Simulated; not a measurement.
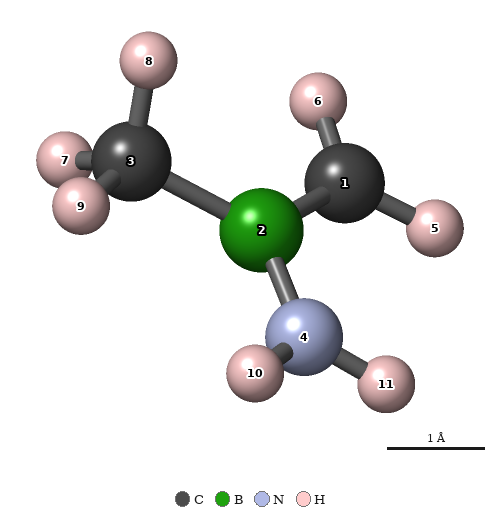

The structure as given in the input (ball-and-stick view, seen at a tilt; atoms are numbered from 1 in the order of the input). Bond lengths as drawn: B–C 1.54 to 1.58 Å, B–N 1.41 Å, C–H 1.09 to 1.10 Å and H–N 1.01 Å.

# Single-point calculation, with input and output: C₂H₇BN

C₂H₇BN, multiplicity 2, SMILES [CH2]B(C)N, set up with UKS r2SCAN50-d4/6-31G.

The geometry comes from this level: PBE0-D4/def2-TZVP.

### Input
```yaml
crystal:
  periodic: [false, false, false]
  atoms:
    - {symbol: C, position_ang: [-0.453801, 1.493111, -0.336522]}
    - {symbol: B, position_ang: [0.050252, 0.049457, -0.154214]}
    - {symbol: C, position_ang: [-0.204881, -0.752454, 1.180904]}
    - {symbol: N, position_ang: [0.753890, -0.551404, -1.211637]}
    - {symbol: H, position_ang: [-0.292145, 2.072453, -1.243136]}
    - {symbol: H, position_ang: [-1.005235, 2.025257, 0.433130]}
    - {symbol: H, position_ang: [-1.276322, -0.813099, 1.399078]}
    - {symbol: H, position_ang: [0.245044, -0.233555, 2.034162]}
    - {symbol: H, position_ang: [0.189450, -1.772153, 1.168578]}
    - {symbol: H, position_ang: [1.113245, -1.489314, -1.167866]}
    - {symbol: H, position_ang: [0.945801, -0.085299, -2.081876]}
basis:
  gaussian: {orbitals: 6-31G}
magnetization: {spin_polarized: true, initial_magnetization: 1}
hamiltonian: {xc: {name: r2SCAN50}, dispersion: d4}
multiplicity: 3
```

Machine: 4 threads of Arm Neoverse V1, 23 GiB of memory available, shared host.

Command:
```bash
dft run in.yaml --threads 4 --pin off --events-out ev --progress --plain --max-ram 10444MiB
```

### Output
```
Error: YAML parse error: error: line 19 column 1: unknown field `multiplicity`, expected one of crystal, accuracy, basis, kpoints, hamiltonian, magnetization, projection, total_charge, correlation, batch, efield, external_charges, scf, relax, neb, saddle, md, ramp, phonons, dielectric, real_time, elastic, magnetic_configurations, gw, evaluate, workflow, output, checkpoint, execution
  --> <input>:19:1
   |
17 | magnetization: {spin_polarized: true, initial_magnetization: 1}
18 | hamiltonian: {xc: {name: r2SCAN50}, dispersion: d4}
19 | multiplicity: 3
   | ^ unknown field `multiplicity`, expected one of crystal, accuracy, basis, kpoints, hamiltonian, magnetization, projection, total_charge, correlation, batch, efield, external_charges, scf, relax, neb, saddle, md, ramp, phonons, dielectric, real_time, elastic, magnetic_configurations, gw, evaluate, workflow, output, checkpoint, execution
```

### What the run reported

- outcome: refused by the program

### Diagnosis

This input holds a deliberate fault: key. The program refused the input: “YAML parse error: error: line 19 column 1: unknown field `multiplicity`, expected one of crystal, accuracy, basis, kpoints, hamiltonian, magnetization, projection, total_charge, correlation, batch, efield, external_charges, scf, relax, neb, saddle, md, ramp, phonons, dielectric, real_time, elastic, …”

Timing: the run behind this (11 atoms in its input) lasted 0.05 s of wall time on 4 threads of Arm Neoverse V1. The machine was shared, so the time is rough. The program was a development build.
